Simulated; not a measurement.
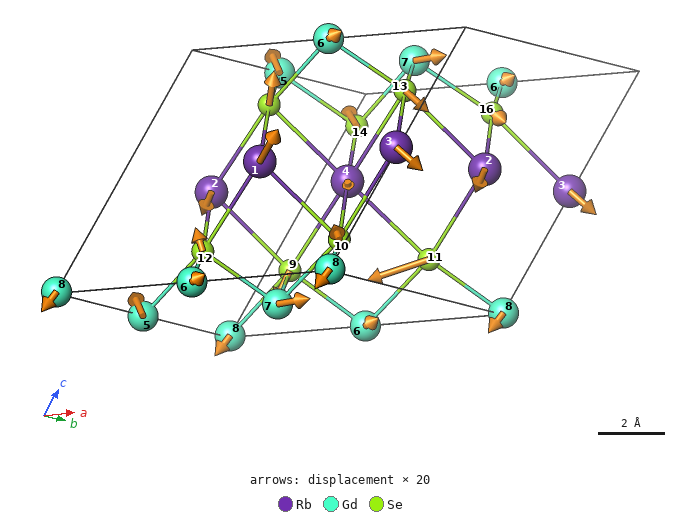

A relaxation of solid RbGdSe2 (a generated structure, set up in P1). The starting structure is drawn; orange arrows show the displacements, magnified 20 times.

Style: ball-and-stick. Shown: the cell of the calculation, reduced to other axes, from a free direction. Lengths and directions refer to the drawn axes.

These are results of DFT PBEsol+U, scalar-relativistic, plane waves, PAW, not measurements. Set-up: plane-wave cutoff 420 eV; k-point mesh 2 × 2 × 2; occupations gaussian; smearing width 0.02 eV; U Gd 6.0 eV; collinear spin; atoms relaxed in a fixed cell; force threshold 0.03 eV/Å; at most 25 steps.

Describe the change and its energy.

After 2 accepted moves (3 points after the start) the energy has fallen by 7.2 meV per atom. The largest force component goes from 0.42 to 0.012 eV/Å. 1 step only repeated the SCF at the same geometry. The largest move is that of a Se atom, 0.10 Å along [−3 0 −1]. Largest moves by element: Se 0.10 Å, Rb 0.08 Å, Gd 0.07 Å. The cell stays as it was. Some distances before and after: Gd–Se 3.008 → 2.895 Å, Rb–Se 3.296 → 3.394 Å, Rb–Se 3.485 → 3.397 Å, Gd–Se 2.978 → 2.896 Å. Among the angles between lasting bonds that change: Se–Rb–Se 175.9° → 179.9°, Rb–Se–Gd 172.4° → 168.5°, Se–Gd–Se 90.2° → 86.5°. Within 0.06 Å the space group is P1 at the start and R-3m at the end; at a tighter tolerance small leftover displacements or strains of the cell lower it. Cost: 44 s on 8 threads of Arm Neoverse V2, on a shared host, peak memory 3.2 GiB.
